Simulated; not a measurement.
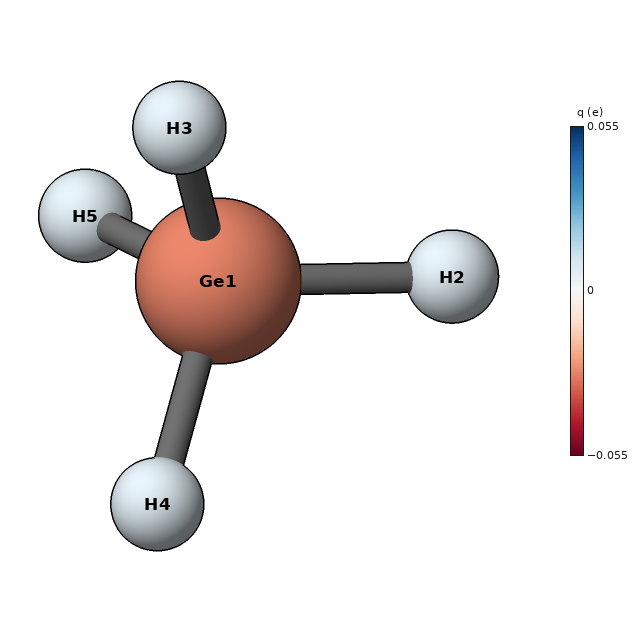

Atoms are coloured by their Mulliken charges. Computed geometry: PBE0-D4/def2-TZVP optimisation. No frequency run is at hand to confirm it as a minimum. Method: RKS PBE0-D4/def2-TZVP.

Give the Mulliken charges atom by atom.

```tsv
atom	value (e)
Ge1	−0.03
H2	0.01
H3	0.01
H4	0.01
H5	0.01
```

Mulliken values depend strongly on the basis set and can even reverse the polarity of a bond.

The PBE0-D4/def2-TZVP relaxation behind this (5 atoms in its input) needed 3 s on 2 threads of Arm Neoverse V1. The host was shared with other jobs. The program was a development build.
